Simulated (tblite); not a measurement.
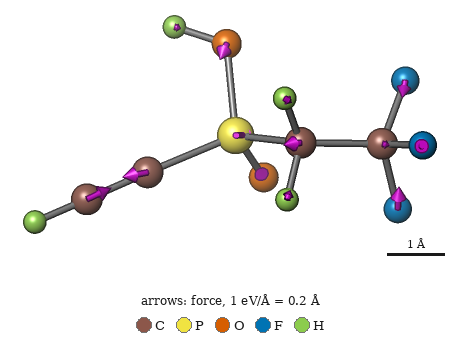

Starting geometry of C₄H₄F₃O₂P with the computed forces as purple arrows. Style: ball-and-stick. Shown from a free direction.

All numbers below come from GFN2-xTB geometry optimisation, gas phase (tblite). 

Question: What follows when this structure is relaxed?

Answer: It isn't relaxed: the largest force vector, on the P atom, is 4.24 eV/Å. The final displacements have little in common with the starting forces (cosine between the two patterns 0.19). An H atom moves most after the best rigid fit: 1.26 Å. By element the largest moves are H 1.26 Å, F 0.53 Å, O 0.44 Å, C 0.24 Å, P 0.10 Å. Near-neighbour distances that change, for instance: O–P 1.693 → 1.597 Å, C–F 1.394 → 1.331 Å, C–F 1.400 → 1.345 Å, C–H 1.131 → 1.089 Å. Among the angles between lasting bonds that change: P–C–C 114.3° → 106.4°, C–P–O 110.6° → 102.9°, O–P–O 106.3° → 113.9°. Among other motions, groups turn about O–P by about 125°. Over 103 geometry steps the energy falls by 0.906 eV. Cost: 0.75 s on 1 thread of Arm Neoverse V1, with other jobs on the host.
